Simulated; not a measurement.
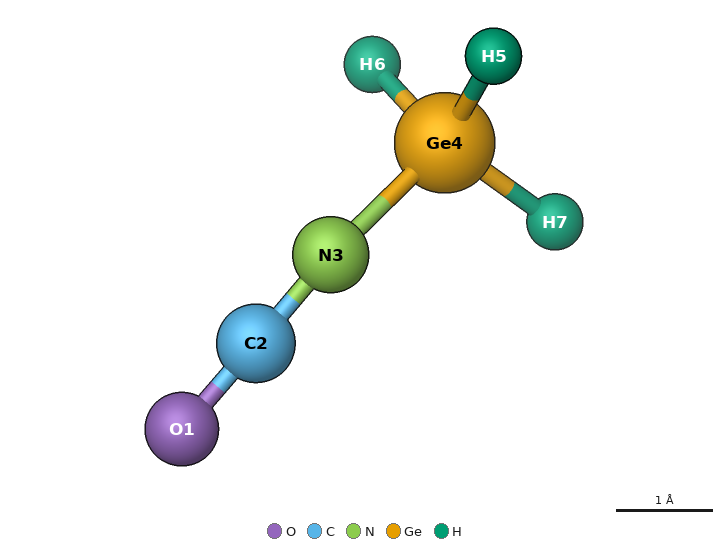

Orthographic view with a scale bar. The computed structure is the end point of a PBE-D4/def2-SVP optimisation. No frequency run is at hand to confirm it as a minimum.

Give an XYZ file in the frame of the picture: x to the right, y up, z towards the viewer, origin at the mean of the atomic positions.

```xyz
7
CH3GeNO
O   -2.03  -2.23   0.49
C   -1.26  -1.33   0.47
N   -0.48  -0.40   0.54
Ge   0.71   0.77  -0.24
H    1.22   1.67   0.91
H   -0.04   1.58  -1.31
H    1.87  -0.06  -0.86
```

Timing: the calculation behind this (7 atoms in its input) took 12 s of wall time on 2 threads of AMD EPYC 7R13. The host was shared with other jobs. The program was a development build.
